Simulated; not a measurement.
## SiN$_{2}$H$_{7}$F: nudged elastic band (part 1 of 2)

SiN$_{2}$H$_{7}$F, computed with RKS PBE0/6-31G*.

The run did not end well. It belongs to a series of runs on one base structure; here: band between the two ends.

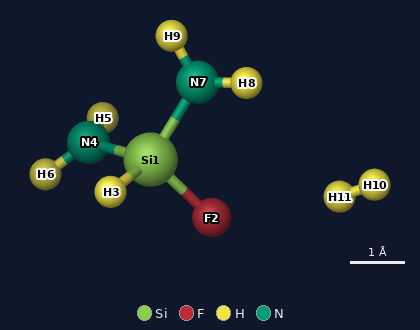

**Figure 1.** The structure as given in the input (ball-and-stick view, seen at a tilt; atoms are numbered from 1 in the order of the input). Bond lengths as drawn: F–Si 1.62 Å, H–H 0.75 Å, H–N 1.01 Å, H–Si 1.49 Å and N–Si 1.71 Å.

**Input**
```yaml
crystal:
  periodic: [false, false, false]
  atoms:
    - { symbol: Si, position_ang: [-0.033078, 0.31768, -0.429785] }
    - { symbol: F, position_ang: [0.486459, 0.133682, 1.092383] }
    - { symbol: H, position_ang: [1.185716, 0.670385, -1.205008] }
    - { symbol: "N", position_ang: [-1.142792, 1.580433, -0.71747] }
    - { symbol: H, position_ang: [-2.073909, 1.544991, -0.325435] }
    - { symbol: H, position_ang: [-0.825723, 2.528228, -0.863622] }
    - { symbol: "N", position_ang: [-0.856207, -1.145705, -0.755016] }
    - { symbol: H, position_ang: [-0.522108, -2.020723, -0.377354] }
    - { symbol: H, position_ang: [-1.350202, -1.268852, -1.626851] }
    - { symbol: H, position_ang: [0.785742, -2.883002, 2.255651] }
    - { symbol: H, position_ang: [0.731501, -2.157815, 2.093508] }
basis:
  gaussian: { orbitals: "6-31G*" }
hamiltonian:
  xc: pbe0
neb:
  order_check: false
  images: 5
  f_tol: 0.05
  max_iterations: 60
  final_atoms:
    - { symbol: Si, position_ang: [0.22442806, -0.27960447, -0.6190215] }
    - { symbol: F, position_ang: [-0.86001082, -0.17440645, 2.50600041] }
    - { symbol: H, position_ang: [1.21079303, 0.20848772, -1.62950317] }
    - { symbol: "N", position_ang: [-0.65402549, 1.1253967, -0.17559028] }
    - { symbol: H, position_ang: [-1.23486738, 1.11037453, 0.65291072] }
    - { symbol: H, position_ang: [-0.27708667, 2.04211888, -0.36826727] }
    - { symbol: "N", position_ang: [-0.84974564, -1.53736219, -1.07330235] }
    - { symbol: H, position_ang: [-0.61477521, -2.50826895, -0.9287833] }
    - { symbol: H, position_ang: [-1.53808032, -1.40924365, -1.80115156] }
    - { symbol: H, position_ang: [1.02231402, -0.92321649, 0.49025155] }
    - { symbol: H, position_ang: [-0.04354457, -0.35497363, 2.08745774] }
  initial_path:
    images:
      - { positions_ang: [[-0.033078, 0.31768, -0.429785], [0.486459, 0.133682, 1.092383], [1.185716, 0.670385, -1.205008], [-1.142792, 1.580433, -0.71747], [-2.073909, 1.544991, -0.325435], [-0.825723, 2.528228, -0.863622], [-0.856207, -1.145705, -0.755016], [-0.522108, -2.020723, -0.377354], [-1.350202, -1.268852, -1.626851], [0.785742, -2.883002, 2.255651], [0.731501, -2.157815, 2.093508]] }
      - { positions_ang: [[-0.02251175, 0.21495663, -0.29676814], [0.40097379, 0.07217883, 1.35974615], [1.22608977, 0.472211, -1.02861198], [-1.08641381, 1.54689412, -0.63783236], [-2.05520361, 1.49519907, -0.43048264], [-0.71587801, 2.49248325, -0.76824356], [-0.86243365, -1.25943291, -0.69781287], [-0.78293533, -2.06161917, -0.20844937], [-1.2182574, -1.41342116, -1.62394224], [0.77908474, -2.42802615, 1.63325201], [0.72288427, -1.83212152, 1.84014599]] }
      - { positions_ang: [[-0.01194551, 0.11223327, -0.16375128], [0.31548859, 0.01067567, 1.6271093], [1.26646355, 0.274037, -0.85221595], [-1.03003563, 1.51335524, -0.55819471], [-2.03649822, 1.44540714, -0.53553028], [-0.60603302, 2.4567385, -0.67286511], [-0.86866031, -1.37316081, -0.64060973], [-1.04376266, -2.10251533, -0.03954474], [-1.0863128, -1.55799032, -1.62103348], [0.77242748, -1.97305031, 1.01085301], [0.71426754, -1.50642804, 1.58678398]] }
      - { positions_ang: [[-0.00137926, 0.0095099, -0.03073442], [0.23000338, -0.0508275, 1.89447244], [1.30683732, 0.07586301, -0.67581993], [-0.97365744, 1.47981636, -0.47855707], [-2.01779284, 1.39561521, -0.64057793], [-0.49618803, 2.42099375, -0.57748667], [-0.87488696, -1.48688872, -0.5834066], [-1.30459, -2.1434115, 0.12935989], [-0.9543682, -1.70255948, -1.61812472], [0.76577021, -1.51807446, 0.38845402], [0.70565081, -1.18073457, 1.33342197]] }
      - { positions_ang: [[0.07388984, -0.08686156, -0.22683011], [-0.13333468, -0.09202048, 2.0983151], [1.27482256, 0.12007124, -0.99371434], [-0.86711346, 1.36167647, -0.37756814], [-1.75681768, 1.30053498, -0.20941504], [-0.42315424, 2.29470213, -0.50774687], [-0.86650652, -1.50371321, -0.74670518], [-1.07465174, -2.26503065, -0.2233545], [-1.14893891, -1.60478754, -1.67913367], [0.85128481, -1.31978847, 0.42238653], [0.45591902, -0.90548092, 1.58476723]] }
      - { positions_ang: [[0.14915895, -0.18323301, -0.4229258], [-0.49667275, -0.13321346, 2.30215776], [1.24280779, 0.16427948, -1.31160875], [-0.76056947, 1.24353659, -0.27657921], [-1.49584253, 1.20545476, 0.22174784], [-0.35012046, 2.1684105, -0.43800707], [-0.85812608, -1.5205377, -0.91000377], [-0.84471348, -2.3866498, -0.5760689], [-1.34350962, -1.50701559, -1.74014262], [0.93679942, -1.12150248, 0.45631904], [0.20618722, -0.63022728, 1.83611249]] }
      - { positions_ang: [[0.22442806, -0.27960447, -0.6190215], [-0.86001082, -0.17440645, 2.50600041], [1.21079303, 0.20848772, -1.62950317], [-0.65402549, 1.1253967, -0.17559028], [-1.23486738, 1.11037453, 0.65291072], [-0.27708667, 2.04211888, -0.36826727], [-0.84974564, -1.53736219, -1.07330235], [-0.61477521, -2.50826895, -0.9287833], [-1.53808032, -1.40924365, -1.80115156], [1.02231402, -0.92321649, 0.49025155], [-0.04354457, -0.35497363, 2.08745774]] }
```

Run on 1 thread of Arm Neoverse V2, 24 GiB of memory available, shared host.

Launch command:
```bash
dft run input.yaml --threads 1 --pin off --max-ram 2048MiB --backend cpu --events-out ev --progress --plain --runs-dir out
```

**Log**
```
Engine: dft, aarch64-unknown-linux-gnu
Functional definition: PBE0
  parameter a = 0.25
  parameter kappa = 0.804
  parameter beta = 0.06672455060314922
  exchange = (1 - a)*pbe_x(kappa = kappa, mu = beta*pi^2/3) + a*exact_x
  correlation = pbe_c(beta = beta)
876 factors; integrals over basis functions are off by at most 4.0e-4 eV
mean field evaluation 1: about -13671.8078 eV, gradient 7.0e1 eV
mean field evaluation 2: about -13664.8476 eV, gradient 8.9e1 eV
mean field evaluation 4: about -13680.8734 eV, gradient 2.6e0 eV
mean field evaluation 8: about -13680.9021 eV, gradient 7.6e-2 eV
mean field evaluation 16: about -13680.9021 eV, gradient 3.7e-5 eV
mean field -13680.90206918 eV, -502.7638777939 hartree, gradient 3.7e-5 eV, S^2 0.000000; 0 other end points of the search recorded, 0 dependent functions left out
the calculation of the forces begins
reference -13680.90209575 eV, -502.7638787704 hartree; 22, 22 occupied and 56, 56 virtual orbitals, 876 factors
876 factors; integrals over basis functions are off by at most 3.8e-4 eV
mean field -13679.33892016 eV, -502.7064331270 hartree, gradient 2.2e-5 eV, S^2 0.000000; 0 other end points of the search recorded, 0 dependent functions left out
[... from here on the field's lines of each further geometry are left out, up to the last ...]
NEB iter   1: max|band force component| = 7.834e0 eV/Å  barrier→ = 4.0853 eV  barrier← = 2.5222 eV  Δτ_max = 0.2000 Å  (169 SCF iters)
NEB iter   2: max|band force component| = 2.412e0 eV/Å  barrier→ = 3.0900 eV  barrier← = 1.5268 eV  Δτ_max = 0.1993 Å  (141 SCF iters)
NEB iter   3: max|band force component| = 2.019e0 eV/Å  barrier→ = 2.8123 eV  barrier← = 1.2491 eV  Δτ_max = 0.1975 Å  (137 SCF iters)
NEB iter   4: max|band force component| = 1.089e0 eV/Å  barrier→ = 2.6592 eV  barrier← = 1.0961 eV  Δτ_max = 0.1972 Å  (134 SCF iters)
NEB iter   5: max|band force component| = 8.911e-1 eV/Å  barrier→ = 2.6265 eV  barrier← = 1.0634 eV  Δτ_max = 0.1970 Å  (133 SCF iters)
NEB iter   6: max|band force component| = 6.056e-1 eV/Å  barrier→ = 2.5999 eV  barrier← = 1.0367 eV  Δτ_max = 0.1922 Å  (131 SCF iters)
NEB iter   7: max|band force component| = 5.831e-1 eV/Å  barrier→ = 2.3753 eV  barrier← = 0.8122 eV  Δτ_max = 0.1921 Å  (137 SCF iters)
NEB iter   8: max|band force component| = 9.109e-1 eV/Å  barrier→ = 2.1402 eV  barrier← = 0.5771 eV  Δτ_max = 0.1017 Å  (134 SCF iters)
NEB iter   9: max|band force component| = 4.258e-1 eV/Å  barrier→ = 1.9980 eV  barrier← = 0.4348 eV  CI = image 4  Δτ_max = 0.2000 Å  (129 SCF iters)
NEB iter  10: max|band force component| = 8.129e-1 eV/Å  barrier→ = 2.2131 eV  barrier← = 0.6500 eV  CI = image 4  Δτ_max = 0.1007 Å  (131 SCF iters)
NEB iter  11: max|band force component| = 9.686e-1 eV/Å  barrier→ = 2.2905 eV  barrier← = 0.7273 eV  CI = image 4  Δτ_max = 0.1001 Å  (130 SCF iters)
NEB iter  12: max|band force component| = 1.184e0 eV/Å  barrier→ = 2.3236 eV  barrier← = 0.7605 eV  CI = image 4  Δτ_max = 0.1971 Å  (131 SCF iters)
NEB iter  13: max|band force component| = 1.643e0 eV/Å  barrier→ = 2.2281 eV  barrier← = 0.6649 eV  CI = image 4  Δτ_max = 0.2000 Å  (135 SCF iters)
NEB iter  14: max|band force component| = 1.128e0 eV/Å  barrier→ = 2.4674 eV  barrier← = 0.9043 eV  CI = image 4  Δτ_max = 0.2000 Å  (135 SCF iters)
NEB iter  15: max|band force component| = 1.131e0 eV/Å  barrier→ = 2.6485 eV  barrier← = 1.0854 eV  CI = image 4  Δτ_max = 0.1006 Å  (134 SCF iters)
NEB iter  16: max|band force component| = 5.683e-1 eV/Å  barrier→ = 2.7519 eV  barrier← = 1.1887 eV  CI = image 4  Δτ_max = 0.1013 Å  (137 SCF iters)
NEB iter  17: max|band force component| = 3.775e-1 eV/Å  barrier→ = 2.7363 eV  barrier← = 1.1731 eV  CI = image 4  Δτ_max = 0.1004 Å  (137 SCF iters)
NEB iter  18: max|band force component| = 3.523e-1 eV/Å  barrier→ = 2.7073 eV  barrier← = 1.1442 eV  CI = image 4  Δτ_max = 0.0994 Å  (137 SCF iters)
NEB iter  19: max|band force component| = 9.602e-2 eV/Å  barrier→ = 2.6968 eV  barrier← = 1.1336 eV  CI = image 4  Δτ_max = 0.0927 Å  (139 SCF iters)
NEB iter  20: max|band force component| = 1.007e-1 eV/Å  barrier→ = 2.6932 eV  barrier← = 1.1301 eV  CI = image 4  Δτ_max = 0.0471 Å  (135 SCF iters)
NEB iter  21: max|band force component| = 1.790e-1 eV/Å  barrier→ = 2.6905 eV  barrier← = 1.1274 eV  CI = image 4  Δτ_max = 0.0235 Å  (138 SCF iters)
NEB iter  22: max|band force component| = 5.092e-2 eV/Å  barrier→ = 2.6895 eV  barrier← = 1.1263 eV  CI = image 4  Δτ_max = 0.0263 Å  (134 SCF iters)
NEB iter  23: max|band force component| = 3.869e-2 eV/Å  barrier→ = 2.6885 eV  barrier← = 1.1254 eV  CI = image 4  Δτ_max = 0.0210 Å  (129 SCF iters)
NEB iter  24: max|band force component| = 3.804e-2 eV/Å  barrier→ = 2.6875 eV  barrier← = 1.1243 eV  CI = image 4  Δτ_max = 0.0251 Å  (29 SCF iters)
NEB iter  25: max|band force component| = 7.333e-2 eV/Å  barrier→ = 2.6862 eV  barrier← = 1.1230 eV  CI = image 4  Δτ_max = 0.0467 Å  (29 SCF iters)
NEB iter  26: max|band force component| = 4.672e-2 eV/Å  barrier→ = 2.6846 eV  barrier← = 1.1215 eV  CI = image 4  Δτ_max = 0.0433 Å  (132 SCF iters)
NEB iter  27: max|band force component| = 1.030e-1 eV/Å  barrier→ = 2.6820 eV  barrier← = 1.1188 eV  CI = image 4  Δτ_max = 0.0466 Å  (29 SCF iters)
NEB iter  28: max|band force component| = 8.641e-2 eV/Å  barrier→ = 2.6793 eV  barrier← = 1.1161 eV  CI = image 4  Δτ_max = 0.0935 Å  (130 SCF iters)
NEB iter  29: max|band force component| = 1.059e-1 eV/Å  barrier→ = 2.6773 eV  barrier← = 1.1142 eV  CI = image 4  Δτ_max = 0.0467 Å  (131 SCF iters)
NEB iter  30: max|band force component| = 8.521e-2 eV/Å  barrier→ = 2.6736 eV  barrier← = 1.1105 eV  CI = image 4  Δτ_max = 0.0234 Å  (130 SCF iters)
NEB iter  31: max|band force component| = 6.593e-2 eV/Å  barrier→ = 2.6719 eV  barrier← = 1.1088 eV  CI = image 4  Δτ_max = 0.0234 Å  (129 SCF iters)
NEB iter  32: max|band force component| = 5.489e-2 eV/Å  barrier→ = 2.6705 eV  barrier← = 1.1073 eV  CI = image 4  Δτ_max = 0.0234 Å  (131 SCF iters)
NEB iter  33: max|band force component| = 5.926e-2 eV/Å  barrier→ = 2.6691 eV  barrier← = 1.1059 eV  CI = image 4  Δτ_max = 0.0468 Å  (128 SCF iters)
NEB iter  34: max|band force component| = 5.796e-2 eV/Å  barrier→ = 2.6669 eV  barrier← = 1.1038 eV  CI = image 4  Δτ_max = 0.0935 Å  (125 SCF iters)
NEB iter  35: max|band force component| = 7.442e-2 eV/Å  barrier→ = 2.6650 eV  barrier← = 1.1018 eV  CI = image 4  Δτ_max = 0.0929 Å  (133 SCF iters)
NEB iter  36: max|band force component| = 7.506e-2 eV/Å  barrier→ = 2.6631 eV  barrier← = 1.1000 eV  CI = image 4  Δτ_max = 0.0925 Å  (132 SCF iters)
NEB iter  37: max|band force component| = 1.261e-1 eV/Å  barrier→ = 2.6624 eV  barrier← = 1.0993 eV  CI = image 4  Δτ_max = 0.0466 Å  (133 SCF iters)
NEB iter  38: max|band force component| = 1.502e-1 eV/Å  barrier→ = 2.6639 eV  barrier← = 1.1007 eV  CI = image 4  Δτ_max = 0.0234 Å  (123 SCF iters)
NEB iter  39: max|band force component| = 1.632e-1 eV/Å  barrier→ = 2.6616 eV  barrier← = 1.0985 eV  CI = image 4  Δτ_max = 0.0471 Å  (121 SCF iters)
NEB iter  40: max|band force component| = 1.925e-1 eV/Å  barrier→ = 2.6608 eV  barrier← = 1.0977 eV  CI = image 4  Δτ_max = 0.0946 Å  (116 SCF iters)
NEB iter  41: max|band force component| = 2.616e-1 eV/Å  barrier→ = 2.6607 eV  barrier← = 1.0976 eV  CI = image 4  Δτ_max = 0.0438 Å  (104 SCF iters)
NEB iter  42: max|band force component| = 2.456e-1 eV/Å  barrier→ = 2.6607 eV  barrier← = 1.0976 eV  CI = image 4  Δτ_max = 0.0461 Å  (101 SCF iters)
NEB iter  43: max|band force component| = 2.585e-1 eV/Å  barrier→ = 2.6607 eV  barrier← = 1.0976 eV  CI = image 4  Δτ_max = 0.0929 Å  (100 SCF iters)
NEB iter  44: max|band force component| = 2.110e-1 eV/Å  barrier→ = 2.6607 eV  barrier← = 1.0976 eV  CI = image 4  Δτ_max = 0.1851 Å  (101 SCF iters)
NEB iter  45: max|band force component| = 1.610e-1 eV/Å  barrier→ = 2.6607 eV  barrier← = 1.0976 eV  CI = image 4  Δτ_max = 0.1848 Å  (99 SCF iters)
NEB iter  46: max|band force component| = 1.186e-1 eV/Å  barrier→ = 2.6607 eV  barrier← = 1.0976 eV  CI = image 4  Δτ_max = 0.1314 Å  (101 SCF iters)
NEB iter  47: max|band force component| = 1.163e-1 eV/Å  barrier→ = 2.6607 eV  barrier← = 1.0976 eV  CI = image 4  Δτ_max = 0.1868 Å  (103 SCF iters)
NEB iter  48: max|band force component| = 1.567e-1 eV/Å  barrier→ = 2.6607 eV  barrier← = 1.0976 eV  CI = image 4  Δτ_max = 0.0933 Å  (98 SCF iters)
NEB iter  49: max|band force component| = 1.513e-1 eV/Å  barrier→ = 2.6607 eV  barrier← = 1.0976 eV  CI = image 4  Δτ_max = 0.0930 Å  (96 SCF iters)
NEB iter  50: max|band force component| = 2.668e-1 eV/Å  barrier→ = 2.6607 eV  barrier← = 1.0976 eV  CI = image 4  Δτ_max = 0.0462 Å  (96 SCF iters)
NEB iter  51: max|band force component| = 2.671e-1 eV/Å  barrier→ = 2.6607 eV  barrier← = 1.0976 eV  CI = image 4  Δτ_max = 0.0464 Å  (94 SCF iters)
NEB iter  52: max|band force component| = 2.800e-1 eV/Å  barrier→ = 2.6607 eV  barrier← = 1.0976 eV  CI = image 4  Δτ_max = 0.0464 Å  (93 SCF iters)
NEB iter  53: max|band force component| = 2.912e-1 eV/Å  barrier→ = 2.6607 eV  barrier← = 1.0976 eV  CI = image 4  Δτ_max = 0.0932 Å  (93 SCF iters)
NEB iter  54: max|band force component| = 2.875e-1 eV/Å  barrier→ = 2.6607 eV  barrier← = 1.0976 eV  CI = image 4  Δτ_max = 0.1844 Å  (94 SCF iters)
NEB iter  55: max|band force component| = 1.853e-1 eV/Å  barrier→ = 2.6607 eV  barrier← = 1.0976 eV  CI = image 4  Δτ_max = 0.1795 Å  (91 SCF iters)
NEB iter  56: max|band force component| = 6.884e-1 eV/Å  barrier→ = 2.6607 eV  barrier← = 1.0976 eV  CI = image 4  Δτ_max = 0.0892 Å  (92 SCF iters)
NEB iter  57: max|band force component| = 6.092e-1 eV/Å  barrier→ = 2.6607 eV  barrier← = 1.0976 eV  CI = image 4  Δτ_max = 0.0675 Å  (91 SCF iters)
NEB iter  58: max|band force component| = 1.334e-1 eV/Å  barrier→ = 2.6607 eV  barrier← = 1.0976 eV  CI = image 4  Δτ_max = 0.0624 Å  (91 SCF iters)
NEB iter  59: max|band force component| = 1.331e-1 eV/Å  barrier→ = 2.6607 eV  barrier← = 1.0976 eV  CI = image 4  Δτ_max = 0.0920 Å  (91 SCF iters)
the calculation of the forces begins
reference -13678.24138235 eV, -502.6660993565 hartree; 22, 22 occupied and 56, 56 virtual orbitals, 876 factors
these checks for a lower state are left out or cut short: starts, cluster_reference, orbital_swaps, neighbouring_geometries, increment
876 factors; integrals over basis functions are off by at most 3.9e-4 eV
mean field -13679.16389982 eV, -502.7000012480 hartree, gradient 7.1e-6 eV, S^2 0.000000; 0 other end points of the search recorded, 0 dependent functions left out
the calculation of the forces begins
reference -13679.16392291 eV, -502.7000020966 hartree; 22, 22 occupied and 56, 56 virtual orbitals, 876 factors
NEB iter  60: max|band force component| = 1.528e-1 eV/Å  barrier→ = 2.6607 eV  barrier← = 1.0976 eV  CI = image 4  Δτ_max = 0.0473 Å  (91 SCF iters)
```

The PBE0/6-31G* path search behind this (11 atoms in its input) lasted 14 min of wall time on one thread of Arm Neoverse V2. The machine was shared, so the time is rough. The program was a development build.
